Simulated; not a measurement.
# ZnBr2 (model cell, started as rutile): following an unstable mode, part 2 of 2

Wanted: the energy along a soft mode of ZnBr2 (model cell, started as rutile) and the structure at the end.

DFT PBEsol, scalar-relativistic, plane waves, PAW.

So far. Step 2 (Phonons on a q mesh): Symmetry leaves 2 wavevectors to solve. The lowest mode among them, the acoustic zeros apart, lies at q = (0, 0, -0.5) and is imaginary, 51.0i cm⁻¹, so the energy falls along it. Step 3 (The mode frozen in, largest atomic shift 0 Å): At this level the gap is 1.79 eV on the k-mesh of the self-consistent run, which can miss the band edges.

The structure was built from a prototype and need not be the compound's stable phase.

## Step 4: The mode frozen in, largest atomic shift 0.22 Å

The atoms are moved along the unstable eigenvector, the largest shift by 0.22 Å, with the cell fixed.

input.yaml

```yaml
crystal:
  lattice:
    - [6.3778174714, 0.0, 0.0]
    - [0.0, 6.3778174714, 0.0]
    - [0.0, 0.0, 7.4190816726]
  atoms:
    - { symbol: Zn, position: [-0.0243913365, -0.0243913365, 0.0] }
    - { symbol: Zn, position: [0.0243913365, 0.0243913365, 0.5] }
    - { symbol: Zn, position: [0.5243913365, 0.4756086635, 0.25] }
    - { symbol: Zn, position: [0.4756086635, 0.5243913365, 0.75] }
    - { symbol: Br, position: [0.3160510805, 0.3160510805, 0.0] }
    - { symbol: Br, position: [0.3046564864, 0.3046564864, 0.5] }
    - { symbol: Br, position: [0.6953435136, 0.6953435136, 0.0] }
    - { symbol: Br, position: [0.6839489195, 0.6839489195, 0.5] }
    - { symbol: Br, position: [0.8046564864, 0.1953435136, 0.25] }
    - { symbol: Br, position: [0.8160510805, 0.1839489195, 0.75] }
    - { symbol: Br, position: [0.1839489195, 0.8160510805, 0.25] }
    - { symbol: Br, position: [0.1953435136, 0.8046564864, 0.75] }
kpoints:
  mp_grid: { grid: [4, 4, 4] }
hamiltonian:
  xc: pbesol
scf:
  occupations: { method: gaussian, width: 0.02 }
output:
  forces: true
  stress: true
  eigenvalues: true
```

Run with:

```bash
dft run input.yaml --threads 8 --pin off --max-ram 14336MiB --backend cpu --events-out ev --progress --plain --runs-dir out
```

Numbers of over 12 decimals in the logs are rounded to 6 here.

Log:

```text
[...]
Crystal: 12 atoms, lattice volume = 301.783 Å³
Basis set: ecut = 420 eV, 5909 PW (Γ), exchange–correlation on 90×90×100 points (8 copies of the dense FFT grid, shifted against one another)
Bands: 64, of which v1, the nominal top of the filled ones, is band 52 counted from 1 (51 counted from 0)
Symmetry: 8 space group operations
[...]
k-points: 18 of 64
[...]
k-point 0: bands = [... 48 lower, 3.4404, 3.4647, 3.4647, 3.7809, 5.7046, 7.4069, 7.4069, 8.3987, ... 4 higher]
  k-point 1: bands = [... 48 lower, 3.0982, 3.5095, 3.5428, 3.7088, 6.3088, 6.9654, 8.2380, 8.8987, ... 4 higher]
  k-point 2: bands = [... 48 lower, 3.3834, 3.3834, 3.5241, 3.5241, 6.8217, 6.8217, 9.1175, 9.1175, ... 4 higher]
  k-point 17: bands = [... 48 lower, 3.3628, 3.3628, 3.3628, 3.3628, 7.6297, 7.6297, 7.6297, 7.6297, ... 4 higher]
[key lines of the parts left out:]
SCF converged after 8 iterations
Free energy (F): -35024.348053 eV
Fermi energy:    4.742703 eV
P = ⅓ Tr σ = 0.5515 GPa (5.515 kbar)
```

It took 4.3 s on 8 threads of Intel Xeon 6975P-C (Granite Rapids), shared host; peak memory 1.1 GiB.

Numbers from this step:

* pressure: 0.5515 GPa
* gap on the k-mesh: 1.924 eV
* energy from the undistorted cell: -1.949 meV/atom

The energy, extrapolated to zero smearing, is -1.95 meV/atom against the undistorted cell.

The run ends at a pressure of 0.55 GPa, with forces up to 0.18 eV/Å.

## Step 5: Energy along the mode, all amplitudes (two of the runs are shown above)

An imaginary frequency means negative curvature, so the energy should fall and then rise again as anharmonic terms take over.

Numbers from this step:

```
depth at the lowest point sampled  : 1.949 meV/atom
largest atomic shift at that point : 0.22 Å
```

The energy from the parent by largest atomic shift:

```
largest atomic shift (Å)  energy from the parent (meV/atom)
                   0.000                                  0
                   0.040                             -0.184
                   0.080                             -0.689
                   0.140                              -1.70
                   0.220                              -1.95
                   0.320                               5.32
```

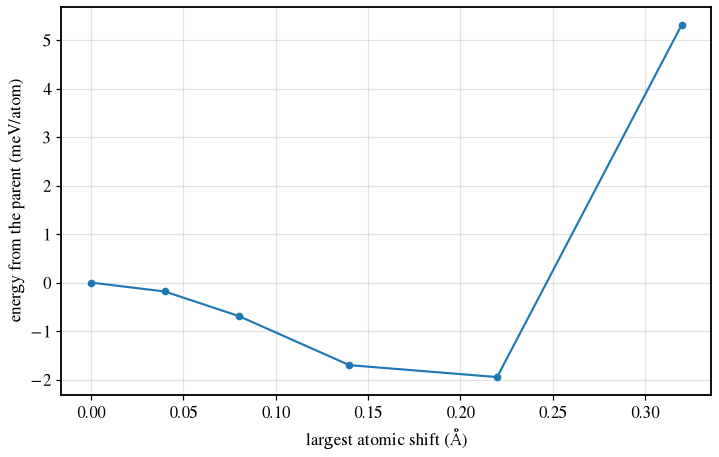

Energy from the parent against largest atomic shift.

Displacement at unit largest shift by atom:

```
atom   x (Å)   y (Å)  z (Å)   size
 Zn1  -0.707  -0.707  0.000  1.000
 Zn2   0.707   0.707  0.000  1.000
 Zn3   0.707  -0.707  0.000  1.000
 Zn4  -0.707   0.707  0.000  1.000
 Br5   0.165   0.165  0.000  0.233
 Br6  -0.165  -0.165  0.000  0.233
 Br7   0.165   0.165  0.000  0.233
 Br8  -0.165  -0.165  0.000  0.233
 Br9  -0.165   0.165  0.000  0.233
Br10   0.165  -0.165  0.000  0.233
Br11  -0.165   0.165  0.000  0.233
Br12   0.165  -0.165  0.000  0.233
```

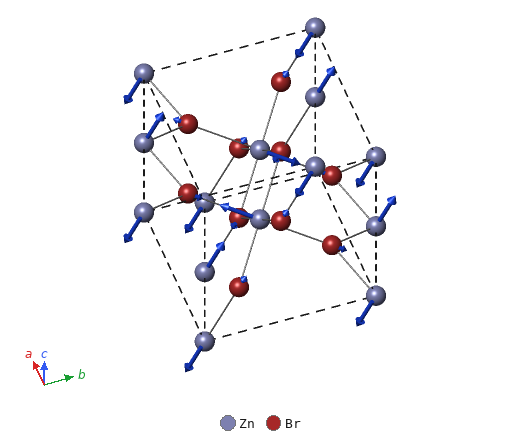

Displacement at unit largest shift as arrows, the longest 1.000 Å. Some periodic images of atoms are drawn too.

The lowest of the steps tried is at 0.22 Å, 1.95 meV/atom below the parent; the bottom of the well need not coincide with a step.

## Step 6: Relaxing from the distorted cell

Starting from the lowest point found, all atoms and the cell are let go, so that strain and other modes of the same symmetry can join in.

input.yaml, as its differences from that of step 4:

```diff
@@ -23,3 +23,3 @@
 scf:
-  occupations: { method: gaussian, width: 0.02 }
+  occupations: { method: fixed }
 output:
@@ -28 +28,6 @@
   eigenvalues: true
+relax:
+  adjacent_minimum: "off"
+  f_tol: 0.002
+  max_steps: 120
+  cell: { stress_tol: 0.03 }
```

Log:

```text
[...]
Crystal: 12 atoms, lattice volume = 301.783 Å³
Basis set: ecut = 420 eV, 5909 PW (Γ), exchange–correlation on 90×90×100 points (8 copies of the dense FFT grid, shifted against one another)
Bands: 64, of which v1, the nominal top of the filled ones, is band 52 counted from 1 (51 counted from 0)
Symmetry: 8 space group operations
[...]
k-points: 18 of 64
[...]
SCF iter   1: F=—  HF=-35024.354835 eV  |F-HF|=—  |Δ(HF+E_count)|=         —  Δρ=3.30e-3  dr2=3.20e-2  ethr=1.77e-3  ⟨swp⟩=5.4  Hψ=4845  notcnv=0  defer=167
[...]
SCF iter   7: F=-35024.348053 eV  HF=-35024.348053 eV  |F-HF|=2.01e-8  |Δ(HF+E_count)|=   5.40e-7  Δρ=3.12e-6  dr2=4.02e-8  ethr=9.62e-11  ⟨swp⟩=17.8  Hψ=7978  notcnv=0
SCF 1 converged in 7 iterations: F = -35024.348053 eV  dr2 = 4.02e-8
[...]
relax step   1: F+E_penalty+E_count = -35024.34805316 eV  Δ(F+E_penalty+E_count) = +0.000e0 eV  max|allowed force component| = 1.293e-1 eV/Å  Δτ_max = 0.0000 Å  P = +0.552 GPa  Ω = 301.783 Å³  (7 SCF iters, dr2 threshold 1.00e-7 eV, accepted)
Crystal: 12 atoms, lattice volume = 312.274 Å³
Basis set: ecut = 420 eV, 6141 PW (Γ), exchange–correlation on 90×90×100 points (8 copies of the dense FFT grid, shifted against one another)
[...]
iter 1 solved again at ethr=4.71e-5 eV; its pass at ethr=3.10e-3 eV (dr2=4.89e-2 eV) is discarded
[...]
SCF iter   6: F=-35024.404021 eV  HF=-35024.404020 eV  |F-HF|=1.17e-7  |Δ(HF+E_count)|=   3.07e-6  Δρ=8.48e-6  dr2=2.54e-7  ethr=1.15e-9  ⟨swp⟩=15.1  Hψ=7592  notcnv=0
SCF 2 converged in 6 iterations: F = -35024.404021 eV  dr2 = 2.54e-7
relax step   2: F+E_penalty+E_count = -35024.40402050 eV  Δ(F+E_penalty+E_count) = -5.597e-2 eV  max|allowed force component| = 5.162e-2 eV/Å  Δτ_max = 0.0475 Å  P = -0.074 GPa  Ω = 312.274 Å³  energy of the carried Pulay correction = -2.918e-3 eV  (6 SCF iters, dr2 threshold 1.20e-6 eV, accepted)
Crystal: 12 atoms, lattice volume = 325.334 Å³
Basis set: ecut = 420 eV, 6337 PW (Γ), exchange–correlation on 90×90×100 points (8 copies of the dense FFT grid, shifted against one another)
[...]
SCF iter   7: F=-35024.463047 eV  HF=-35024.463047 eV  |F-HF|=7.16e-8  |Δ(HF+E_count)|=   4.65e-7  Δρ=4.08e-6  dr2=7.29e-8  ethr=1.15e-9  ⟨swp⟩=16.3  Hψ=8313  notcnv=0
SCF 3 converged in 7 iterations: F = -35024.463047 eV  dr2 = 7.29e-8
relax step   3: F+E_penalty+E_count = -35024.46304680 eV  Δ(F+E_penalty+E_count) = -5.903e-2 eV  max|allowed force component| = 1.295e-1 eV/Å  Δτ_max = 0.0708 Å  P = -0.494 GPa  Ω = 325.334 Å³  energy of the carried Pulay correction = -6.415e-3 eV  (7 SCF iters, dr2 threshold 1.20e-6 eV, accepted)
[... from here on, the SCF cycles and remarks between the steps are left out ...]
relax step   4: F+E_penalty+E_count = -35024.49629356 eV  Δ(F+E_penalty+E_count) = -3.325e-2 eV  max|allowed force component| = 2.043e-1 eV/Å  Δτ_max = 0.0818 Å  P = -0.484 GPa  Ω = 336.574 Å³  energy of the carried Pulay correction = -9.310e-3 eV  (7 SCF iters, dr2 threshold 1.20e-6 eV, accepted)
relax step   5: F+E_penalty+E_count = -35024.55403569 eV  Δ(F+E_penalty+E_count) = -5.774e-2 eV  max|allowed force component| = 8.658e-2 eV/Å  Δτ_max = 0.1537 Å  P = -0.351 GPa  Ω = 357.198 Å³  energy of the carried Pulay correction = -1.437e-2 eV  (7 SCF iters, dr2 threshold 1.20e-6 eV, accepted)
relax step   6: F+E_penalty+E_count = -35024.58996365 eV  Δ(F+E_penalty+E_count) = -3.593e-2 eV  max|allowed force component| = 1.802e-2 eV/Å  Δτ_max = 0.0501 Å  P = +0.163 GPa  Ω = 345.563 Å³  energy of the carried Pulay correction = -1.155e-2 eV  (7 SCF iters, dr2 threshold 4.96e-7 eV, accepted)
relax step   7: F+E_penalty+E_count = -35024.59051485 eV  Δ(F+E_penalty+E_count) = -5.512e-4 eV  max|allowed force component| = 8.410e-3 eV/Å  Δτ_max = 0.0028 Å  P = -0.035 GPa  Ω = 346.992 Å³  energy of the carried Pulay correction = -1.190e-2 eV  (6 SCF iters, dr2 threshold 7.99e-8 eV, accepted)
relax step   8: F+E_penalty+E_count = -35024.59063609 eV  Δ(F+E_penalty+E_count) = -1.212e-4 eV  max|allowed force component| = 1.196e-3 eV/Å  Δτ_max = 0.0019 Å  P = +0.002 GPa  Ω = 346.763 Å³  energy of the carried Pulay correction = -1.185e-2 eV  (7 SCF iters, dr2 threshold 4.83e-9 eV, accepted)
relax step   9: F+E_penalty+E_count = -35024.60635713 eV  Δ(F+E_penalty+E_count) = -1.572e-2 eV  max|allowed force component| = 2.288e-3 eV/Å  Δτ_max = 0.0000 Å  P = +0.035 GPa  Ω = 346.763 Å³  stress off target by 5.34e-2 GPa  SCF on the basis re-selected at this cell (its energy is not comparable with the rows above)  (9 SCF iters)
relax step  10: F+E_penalty+E_count = -35024.60644712 eV  Δ(F+E_penalty+E_count) = -8.999e-5 eV  max|allowed force component| = 2.348e-3 eV/Å  Δτ_max = 0.0062 Å  P = +0.006 GPa  Ω = 348.161 Å³  energy of the carried Pulay correction = -3.345e-4 eV  (7 SCF iters, dr2 threshold 7.12e-9 eV, accepted)
relax step  11: F+E_penalty+E_count = -35024.60621492 eV  Δ(F+E_penalty+E_count) = +2.322e-4 eV  max|allowed force component| = 4.301e-3 eV/Å  Δτ_max = 0.0058 Å  P = -0.000 GPa  Ω = 349.169 Å³  energy of the carried Pulay correction = -5.793e-4 eV  (8 SCF iters, dr2 threshold 3.45e-10 eV, accepted)
relax step  12: F+E_penalty+E_count = -35024.60631441 eV  Δ(F+E_penalty+E_count) = -9.949e-5 eV  max|allowed force component| = 2.556e-4 eV/Å  Δτ_max = 0.0016 Å  P = -0.000 GPa  Ω = 348.995 Å³  energy of the carried Pulay correction = -5.349e-4 eV  (7 SCF iters, dr2 threshold 1.16e-9 eV, accepted)
[...]
SCF iter   1: F=—  HF=-35024.606141 eV  |F-HF|=—  |Δ(HF+E_count)|=         —  Δρ=7.45e-5  dr2=4.67e-7  ethr=6.80e-7  ⟨swp⟩=3.6  Hψ=7853  notcnv=0  defer=178
eigensolver tolerance schedule: the retry pair's looser diagonalisation over-reported the residual by 1513.84 of it (diagonalisation noise at 0.50 of the residual, at the tolerance the schedule requests for it); recorded, not acted on — ethr = c·dr2/N_el stays at c = 1.0e-1
[...]
SCF iter   2: F=—  HF=-35024.606666 eV  |F-HF|=—  |Δ(HF+E_count)|=   5.25e-4  Δρ=3.86e-5  dr2=2.54e-7  ethr=4.49e-10  ⟨swp⟩=3.2  Hψ=2814  notcnv=0  defer=173
[...]
SCF iter   6: F=-35024.606852 eV  HF=-35024.606852 eV  |F-HF|=1.51e-9  |Δ(HF+E_count)|=   4.85e-9  Δρ=1.16e-7  dr2=2.26e-11  ethr=1.00e-12  ⟨swp⟩=5.0  Hψ=4756  notcnv=0
SCF 13 converged in 6 iterations: F = -35024.606852 eV  dr2 = 2.26e-11
relax step  13: F+E_penalty+E_count = -35024.60685194 eV  Δ(F+E_penalty+E_count) = -5.375e-4 eV  max|allowed force component| = 2.858e-4 eV/Å  Δτ_max = 0.0000 Å  P = -0.001 GPa  Ω = 348.995 Å³  stress off target by 1.59e-3 GPa  SCF on the basis re-selected at this cell (its energy is not comparable with the rows above)  (6 SCF iters)
[...]
SCF converged after 6 iterations
Free energy (F): -35024.606852 eV
[...]
Internal energy: -35024.606852 eV  (E = F + TS)
E sigma→0 (E₀):  -35024.606852 eV
Fermi energy:    2.177849 eV
[...]
--- Forces (eV/Å), atoms counted from 1 ---
  atom   1  Zn     0.00010520     0.00010520    -0.00000000
  atom   2  Zn    -0.00010520    -0.00010520    -0.00000000
  atom   3  Zn    -0.00010520     0.00010520    -0.00000000
  atom   4  Zn     0.00010520    -0.00010520     0.00000000
  atom   5  Br    -0.00011557    -0.00011557     0.00000000
  atom   6  Br    -0.00028578    -0.00028578     0.00000000
  atom   7  Br     0.00028578     0.00028578    -0.00000000
  atom   8  Br     0.00011557     0.00011557    -0.00000000
  atom   9  Br    -0.00028578     0.00028578     0.00000000
  atom  10  Br    -0.00011557     0.00011557    -0.00000000
  atom  11  Br     0.00011557    -0.00011557     0.00000000
  atom  12  Br     0.00028578    -0.00028578    -0.00000000
  max |Σ_I F_I| component: 4.85e-18 eV/Å
--- Stress (GPa, compression-positive) ---
       -0.001134      -0.000000       0.000000
       -0.000000      -0.001134       0.000000
        0.000000       0.000000      -0.001587
  P = ⅓ Tr σ = -0.0013 GPa (-0.013 kbar)
--- Band table (eV; the first three rows and the last of 18) ---
  k-point 0: bands = [... 48 lower, 1.8078, 1.8566, 2.1218, 2.1218, 4.7893, 6.1738, 6.1738, 7.1853, ... 8 higher]
  k-point 1: bands = [... 48 lower, 1.6839, 1.8600, 1.8622, 1.9605, 5.3663, 6.0149, 6.6197, 7.5472, ... 8 higher]
  k-point 2: bands = [... 48 lower, 1.7640, 1.7640, 1.9235, 1.9235, 5.9854, 5.9854, 7.3952, 7.3952, ... 8 higher]
  k-point 17: bands = [... 48 lower, 1.7851, 1.7851, 1.7851, 1.7851, 6.4357, 6.4357, 6.4357, 6.4357, ... 8 higher]
--- Relaxed structure (11 steps of the walk, 11 accepted, 2 SCFs on fresh bases) ---
  F+E_penalty+E_count = -35024.60685194 eV   max|allowed force component| = 2.858e-4 eV/Å   (the final SCF, on the basis selected at the relaxed cell)
  cell:  # Å, volume = 348.9949 Å³
    - [6.957710, 0, 0.0]
    - [0, 6.957710, 0]
    - [0.0, 0, 7.209190]
  atoms:
    - { symbol: Zn, position: [-0.060737, -0.060737, 0] }
    - { symbol: Zn, position: [0.060737, 0.060737, 0.500000] }
    - { symbol: Zn, position: [0.560737, 0.439263, 0.250000] }
    - { symbol: Zn, position: [0.439263, 0.560737, 0.750000] }
    - { symbol: Br, position: [0.345427, 0.345427, 0] }
    - { symbol: Br, position: [0.309358, 0.309358, 0.500000] }
    - { symbol: Br, position: [0.690642, 0.690642, 0] }
    - { symbol: Br, position: [0.654573, 0.654573, 0.500000] }
    - { symbol: Br, position: [0.809358, 0.190642, 0.250000] }
    - { symbol: Br, position: [0.845427, 0.154573, 0.750000] }
    - { symbol: Br, position: [0.154573, 0.845427, 0.250000] }
    - { symbol: Br, position: [0.190642, 0.809358, 0.750000] }
```

It took 70 s on 8 threads; peak memory 1.3 GiB; 7.2 min of CPU time.

The steps of the relaxation:

```
step  energy less that of the first step (eV)  largest force component (eV/Å)  pressure (GPa)  volume (Å³)
   1                                   0.0000                          0.1293            0.55       301.78
   2                                  -0.0560                          0.0516           -0.07       312.27
   3                                  -0.1150                          0.1295           -0.49       325.33
   4                                  -0.1482                          0.2043           -0.48       336.57
   5                                  -0.2060                          0.0866           -0.35       357.20
   6                                  -0.2419                          0.0180            0.16       345.56
   7                                  -0.2425                          0.0084           -0.03       346.99
   8                                  -0.2426                          0.0012            0.00       346.76
  9*                                  -0.2583                          0.0023            0.03       346.76
  10                                  -0.2584                          0.0023            0.01       348.16
  11                                  -0.2582                          0.0043            0.00       349.17
  12                                  -0.2583                          0.0003            0.00       348.99
 13*                                  -0.2588                          0.0003            0.00       348.99
```

Relaxation steps marked * repeat the geometry before them on a plane-wave basis chosen anew for their cell, so energy and pressure can jump there.

Forces are held to the 8 operations that the run works with; a distortion that breaks them can't arise in this run.

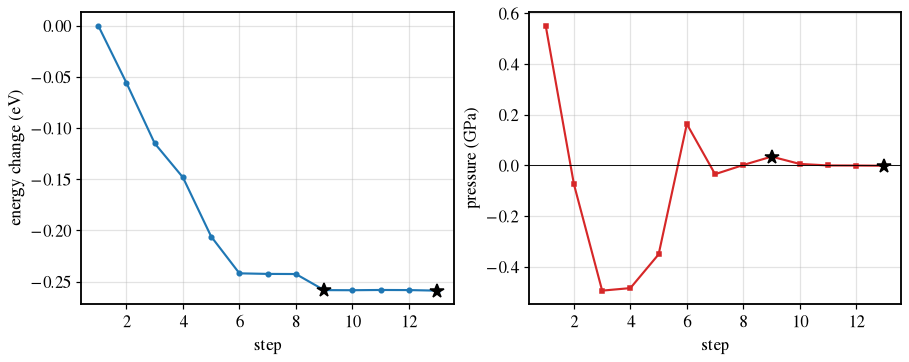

Energy and pressure along the relaxation. Stars mark steps on a basis chosen anew.

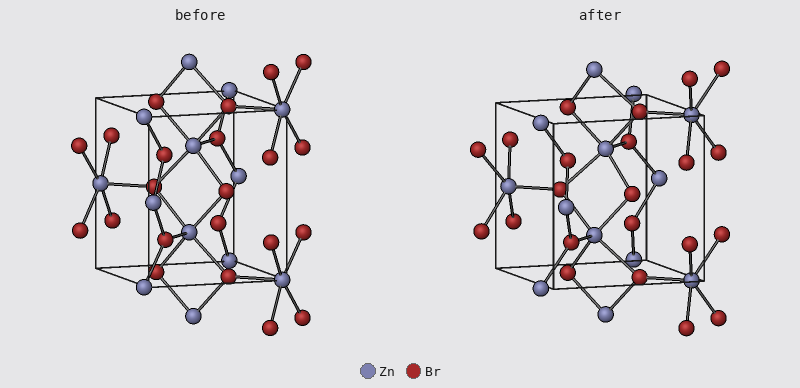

The structure before and after the relaxation, drawn at the same scale.

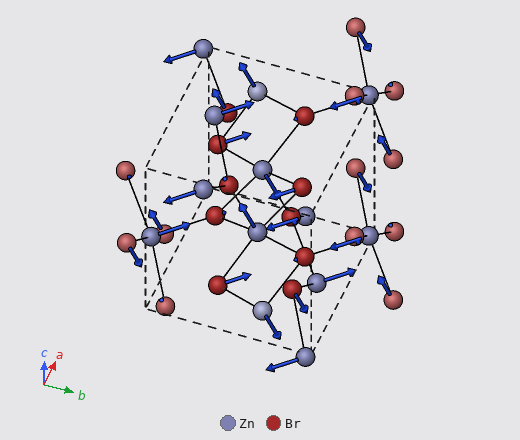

Displacements in the relaxation, exaggerated, measured against the changing cell; the longest in the cell stands for 0.36 Å. Some periodic images of atoms are drawn too.

```
conventional cell, symmetrised  before  after   change
                         a (Å)   6.378  6.958   +9.1 %
                         b (Å)   6.378  6.958   +9.1 %
                         c (Å)   7.419  7.209   -2.8 %
              volume (Å³/atom)   25.15  29.08  +15.6 %
```

The atoms that moved most (Å, as changes of fractional coordinates times the final cell):

```
atom      dx      dy     dz  length
 Zn2   0.253   0.253  0.000   0.358
 Zn4  -0.253   0.253  0.000   0.358
 Zn3   0.253  -0.253  0.000   0.358
 Zn1  -0.253  -0.253  0.000   0.358
 Br8  -0.204  -0.204  0.000   0.289
 Br5   0.204   0.204  0.000   0.289
Br10   0.204  -0.204  0.000   0.289
Br11  -0.204   0.204  0.000   0.289
```

The relaxed structure:

```xyz
12
Lattice="6.9577 0.0000 0.0000 0.0000 6.9577 0.0000 0.0000 0.0000 7.2092" Properties=species:S:1:pos:R:3 pbc="T T T"
Zn   -0.4226   -0.4226    0.0000
Zn    0.4226    0.4226    3.6046
Zn    3.9014    3.0563    1.8023
Zn    3.0563    3.9014    5.4069
Br    2.4034    2.4034    0.0000
Br    2.1524    2.1524    3.6046
Br    4.8053    4.8053    0.0000
Br    4.5543    4.5543    3.6046
Br    5.6313    1.3264    1.8023
Br    5.8822    1.0755    5.4069
Br    1.0755    5.8822    1.8023
Br    1.3264    5.6313    5.4069
```

Numbers from this step:

```
pressure          : -0.001285 GPa
gap on the k-mesh : 2.611 eV
volume per atom   : 29.08 Å³
```

The distorted start has space group P4_12_12; the relaxation ends in P4_12_12.

## Step 7: Summary of results

```yaml
unstable_mode_of_the_parent: q = (0, 0, -0.5), 51i cm⁻¹
depth_at_the_lowest_point_sampled: 1.95 meV/atom
largest_atomic_shift_at_that_point: 0.22 Å
space_group_reached_within_0p01_a: P4_12_12
energy_gained_over_the_parent_first_relaxation_on_the_mesh_of_the_frozen_mode: 23.5 meV/atom
volume_per_atom_phase_reached: 29.1 Å³
gap_on_the_k_mesh_phase_reached: 2.61 eV
```

What this shows: Along this mode the structure falls into P4_12_12, 23.5 meV/atom below the parent. At the parent's cell the well is 1.949 meV/atom deep on the steps tried, with its lowest point at a shift of 0.22 Å. Relaxing atoms and cell changes the gain by +21.57 meV/atom against the lowest step (energies at zero smearing). Most of the total comes from this relaxation. The modes of the phase reached were not computed on this path. Of the 6 patterns followed to their end from this parent, this one ends 2.56 meV/atom above the lowest, Pmn2_1. Each path keeps the symmetry of its pattern, so a lower phase may lie along a pattern not tried. With the field response the log warns that the k mesh is coarse for the force constants too, so the frequencies may not be converged. The q mesh is too sparse to interpolate, so only the solved wavevectors are given. The program warns that the interpolation holds no quadrupole term, so branches close to Γ can be off in this crystal. The volume moved by more than a tenth on the k mesh of the start, so the energy gain is rough. The starting cell was built on a prototype and not taken from a measurement, so the phase need not exist.

[Logs are printed without paths, hosts, clocks, repeated set-up lines and the standing remarks that a program may print on its own settings, such as how far it seeks lower states.]

[Hosts, paths, dates, database ids (printed as entryN), source tags and the programs' standing remarks are cut or masked in the printed files.]
